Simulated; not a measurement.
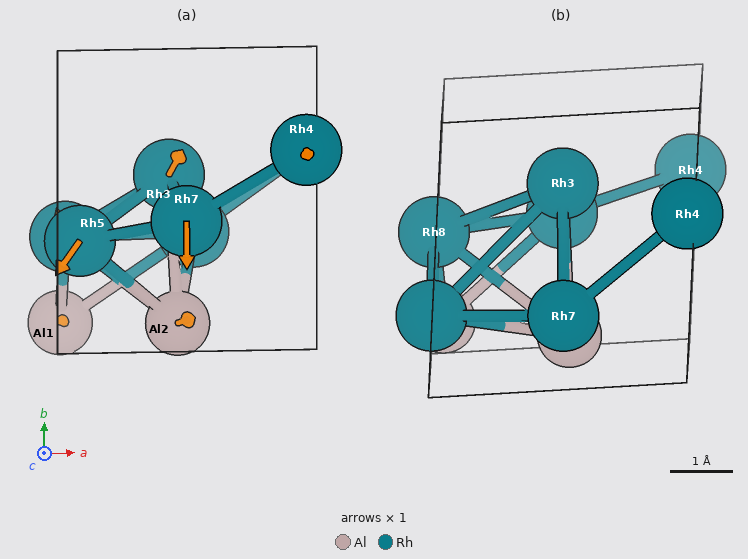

The structure of solid AlRh$_{3}$ (a generated structure, set up in P1) (coarse preliminary run) before (left) and after (right) a relaxation, at one scale. The orange arrows give the displacements (the part carried along by the change of the cell is left out), at their true length.

A ball-and-stick model of the cell of the calculation, seen along the c axis.

Theory: DFT PBE, scalar-relativistic, plane waves, PAW.

The input:
```yaml
crystal:
  lattice:
    - [-4.2259904556, -0.0147421264, -0.0366470291]
    - [-0.0424695038, 0.029010068, -4.934271186]
    - [-0.0255341119, -7.3923158837, 0.0433581717]
  atoms:
    - { symbol: Al, position: [1.0106792494, 0.1030165477, 1.0066976681] }
    - { symbol: Al, position: [0.4629412306, 0.0944919034, 0.4624702444] }
    - { symbol: Rh, position: [0.4296961551, 0.5849691988, 0.5130351127] }
    - { symbol: Rh, position: [-0.0408842082, 0.6588594876, 0.9973917876] }
    - { symbol: Rh, position: [0.0865133016, 0.3716302386, 0.675721752] }
    - { symbol: Rh, position: [0.5237396533, 0.3954260061, 0.1437497044] }
    - { symbol: Rh, position: [0.4973333518, 0.4310028806, 0.8640761162] }
    - { symbol: Rh, position: [1.0299812663, 0.3860251772, 0.3368576146] }
basis:
  ecutwfc: 420
kpoints:
  mp_grid: { grid: [6, 4, 4] }
hamiltonian:
  xc: pbe
scf:
  occupations: { method: gaussian, width: 0.2 }
  lower_state_search: "off"
output:
  forces: true
  stress: true
  eigenvalues: true
relax:
  adjacent_minimum: "off"
  f_tol: 0.025
  max_steps: 60
  cell: { stress_tol: 0.25 }
```

Launched with:
```bash
dft run input.yaml --threads 1 --pin off --max-ram 2560MiB --backend cpu --events-out ev --progress --plain --runs-dir out
```

Question: What changed between the two?

Answer: The run was cut off at its time limit before the relaxation converged, so the last structure is only a point on the way. Rh7 moves most relative to the cell: 0.83 Å roughly along [0 −3 −1]. Largest moves by element: Rh 0.83 Å, Al 0.55 Å. The drawn cell changes as follows: a 4.226 → 4.214 Å (−0.3 %), b 4.935 → 4.512 Å (−8.6 %), c 7.392 → 7.201 Å (−2.6 %), α 90.7° → 102.5°, β 89.6° → 90.8°, γ 89.0° → 84.0°; the volume changes by −13.8 %. Among the contacts that change: Rh3–Rh7 4.903 → 2.689 Å, Al2–Rh6 4.158 → 2.806 Å, Rh3–Rh5 2.172 → 3.067 Å, Al2–Rh5 3.381 → 2.580 Å. New bonds form: Al2–Rh5 (3.38 → 2.58 Å), Rh3–Rh7 (4.90 → 2.69 Å). Bond angles that change, for instance: Rh3–Al2–Rh3 161.6° → 115.3°, Rh3–Al2–Rh5 112.4° → 68.0°, Rh3–Al2–Rh6 131.3° → 170.1°. The space group stays P1 (No. 1). After 7 geometry steps the energy has fallen by 703 meV per atom. The largest force component goes from 7.7 to 1.1 eV/Å. Pressure: 13.00 GPa at the start and −3.55 GPa at the end.

Timing: the PBE cell relaxation behind this (8 atoms in its input) was stopped at its time limit after 8.6 min of wall time on one thread of Arm Neoverse V2, with a peak memory of 0.65 GiB. The host was shared, so the time is rough. The program was a development build.
